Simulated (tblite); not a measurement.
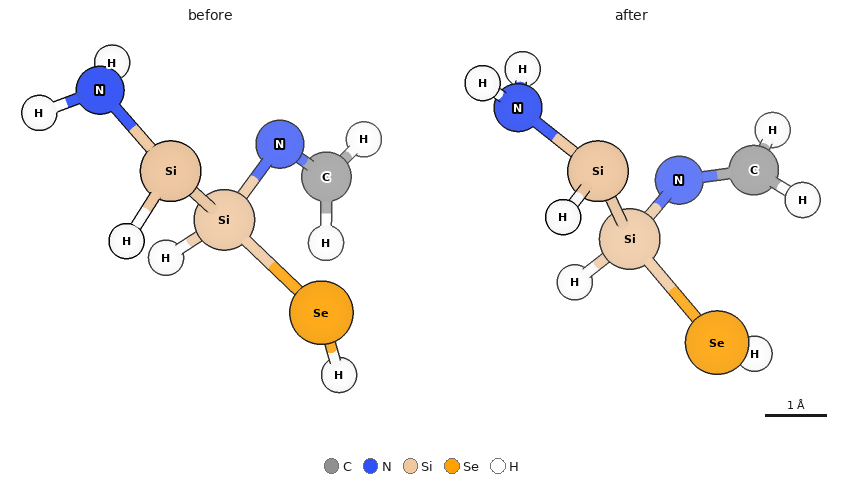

The structure of CH₇N₂SeSi₂ (multiplicity 2) before (left) and after (right) a relaxation, at one scale.

A ball-and-stick model, seen from a free direction.

Method: GFN2-xTB geometry optimisation, gas phase in tblite. 

Q: Describe what moved and what it gained.

A: After 118 geometry steps the energy has fallen by 1.090 eV. The largest move after the best rigid fit is that of an H atom, 1.40 Å. By element the largest moves are H 1.40 Å, N 0.83 Å, Se 0.65 Å, Si 0.47 Å, C 0.25 Å. Some distances before and after: H–Se 1.525 → 1.427 Å, Si–Si 2.200 → 2.297 Å, N–Si 1.804 → 1.718 Å, Se–Si 2.290 → 2.359 Å. Bond angles that change, for instance: C–N–Si 111.9° → 131.3°, Si–Se–H 112.4° → 93.1°, Si–Si–H 114.4° → 128.5°. Among other motions, groups turn about N–Si by about 65°, Se–Si by about 45°. Cost: 1.5 s on 1 thread of Arm Neoverse N1 (shared host).
